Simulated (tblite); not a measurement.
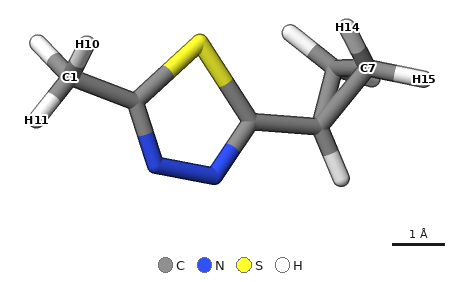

This is the input geometry for a relaxation of C6H8N2S. The picture is a stick view, seen from a free direction.

Level of theory: GFN2-xTB geometry optimisation, gas phase (tblite).

```xyz
17

C     3.4855   -0.7488    0.0642
C     2.0949   -0.2702   -0.1760
N     1.6454    0.4252   -1.1676
N     0.3917    0.7496   -1.1973
C    -0.3751    0.3461   -0.1934
C    -1.8462    0.6440   -0.1008
C    -2.2904    0.8320    1.3345
C    -2.6735   -0.4253    0.6060
S     0.7323   -0.6177    0.9812
H     3.8190   -0.3048    1.0463
H     4.1942   -0.4567   -0.7348
H     3.5621   -1.8548    0.1758
H    -2.3148    1.2325   -0.8915
H    -1.5168    0.6851    2.1360
H    -3.0320    1.6225    1.5597
H    -3.7677   -0.4983    0.3569
H    -2.1156   -1.3484    0.8402
```

**What does the optimiser find from here?**

After 47 geometry steps the energy has fallen by 64.5 kJ/mol. The largest move after the best rigid fit is that of H16, 0.23 Å. Largest moves by element: H 0.23 Å, C 0.15 Å, S 0.10 Å, N 0.04 Å. Some distances before and after: C5–S9 1.880 → 1.763 Å, C2–S9 1.821 → 1.762 Å, C5–C6 1.504 → 1.455 Å, C7–H14 1.124 → 1.080 Å. Among the angles between lasting bonds that change: C5–C6–C7 111.7° → 120.0°, C5–C6–H13 118.8° → 112.1°, C6–C5–S9 129.7° → 123.0°.

The structure at the end:

```xyz
17

C     3.3806   -0.7436    0.0859
C     2.0137   -0.2493   -0.1796
N     1.6613    0.4314   -1.2058
N     0.3803    0.7717   -1.2294
C    -0.2964    0.3621   -0.2165
C    -1.7158    0.6151   -0.0238
C    -2.2639    0.8146    1.3671
C    -2.5856   -0.4343    0.6227
S     0.6809   -0.5501    0.9323
H     3.7553   -0.3319    1.0223
H     4.0310   -0.4394   -0.7294
H     3.3837   -1.8298    0.1671
H    -2.1371    1.2036   -0.8285
H    -1.5678    0.7543    2.1905
H    -3.0358    1.5566    1.4979
H    -3.5825   -0.5670    0.2324
H    -2.1089   -1.3518    0.9343
```

After the run, drawn alike:

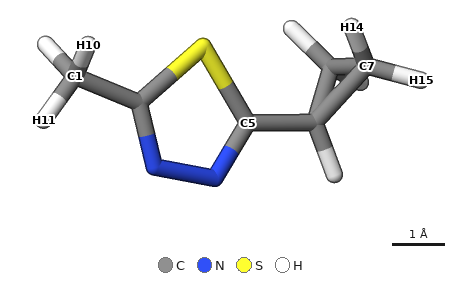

Time and hardware: the GFN2-xTB geometry optimisation behind this (17 atoms in its input) took 0.26 s of wall time on one thread of Arm Neoverse V2, with a peak memory of 0.18 GiB. The host was shared with other jobs.
